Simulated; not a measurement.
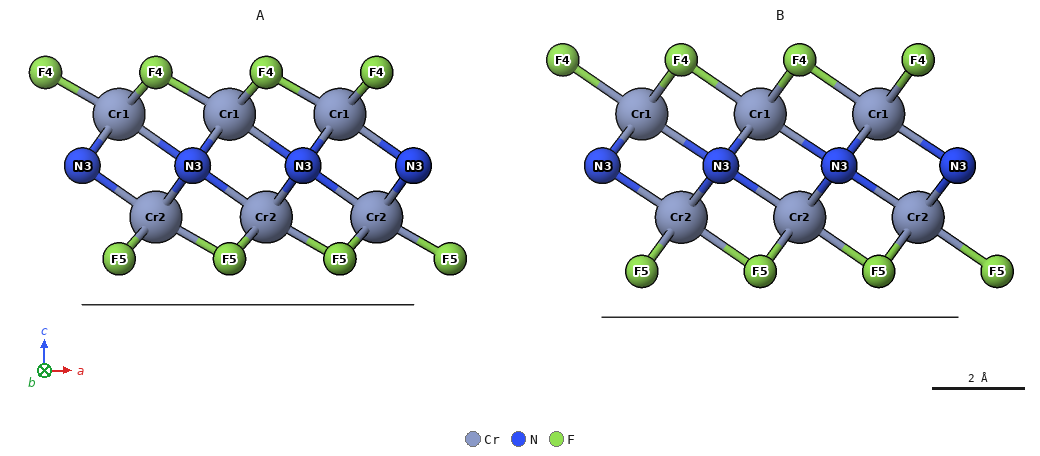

Two geometries of a slab of composition Cr2NF2 (coarse preliminary run), drawn at one scale. One is the start of a relaxation, the other its converged end. A ball-and-stick model of the 3 × 3 repeat of the cell, outlined in the plane, without the vacuum, seen along the b axis.

Level of theory: DFT PBE+D3(BJ), scalar-relativistic, plane waves, PAW. Set-up: plane-wave cutoff 420 eV; k-point mesh 12 × 12 × 1; occupations gaussian; smearing width 0.1 eV; collinear spin; cell and atoms relaxed; force threshold 0.05 eV/Å; at most 80 steps.

> Which one is relaxed?

Structure B is the relaxed one. The largest moves relative to the cell and the layer's centre, 0.27 Å, are those of F4 and F5. F4 goes along the normal (+c). Largest moves by element: F 0.27 Å, Cr 0.01 Å. N stays in place. In the plane the drawn cell goes a 8.354 → 8.963 Å (+7.3 %), b 8.354 → 8.963 Å (+7.3 %). Some distances before and after: Cr1–F4 1.849 → 2.091 Å, Cr1–N3 1.961 → 2.061 Å, Cr1–Cr2 2.762 → 2.840 Å. Among the angles between lasting bonds that change: F4–Cr1–F4 97.7° → 91.2°, Cr1–F4–Cr1 97.7° → 91.2°, N3–Cr1–F4 174.7° → 178.8°. After 9 accepted moves (12 points after the start) the energy has fallen by 2.464 eV per cell of the calculation. The largest force component goes from 5.4 to 0.00036 eV/Å. At 3 points the geometry stayed and the basis and grid were re-selected for the new cell (energy shift of 70.1 meV per cell of the calculation at most each time). The run may lie on a higher electronic state than the lowest, so the end point isn't shown to be the ground-state structure. The run took 46 s on 4 threads of Intel(R) Xeon(R) Platinum 8559C (Emerald Rapids), with other jobs on the host, peak memory 0.86 GiB.
